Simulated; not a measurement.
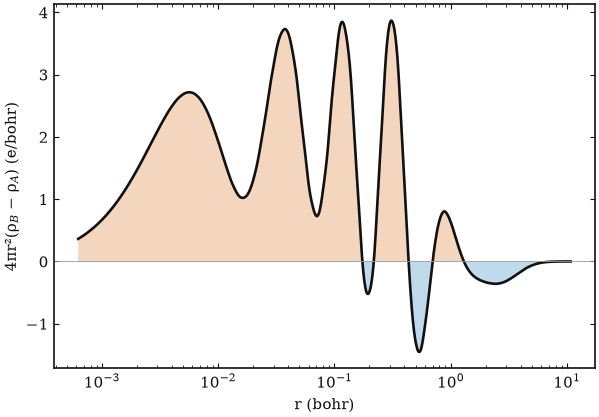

Two nuclei with the same 80 electrons, [Xe] 4f14 5d10 6s2, were computed: Hg; Tl⁺. Computed with the in-house radial solver: scalar-relativistic Kohn-Sham, PBE, spin-polarised, spherical densities, finite nucleus.

The plot shows the radial density of run B less that of run A; on the logarithmic r axis, areas aren't charges.

Question: Which run is A and which is B? Where does the charge move?

Answer: A is Hg; B is Tl⁺. B holds 1.2 electrons more than A where the difference is positive (most at r = 0.31 bohr) and 1.2 electrons fewer where it is negative (most at r = 0.54 bohr), with no net change. The larger nuclear charge draws every shell in.

Of two timed runs behind this, the shorter took 11 s of wall time and the longer 14 s, on one thread (processor not recorded).
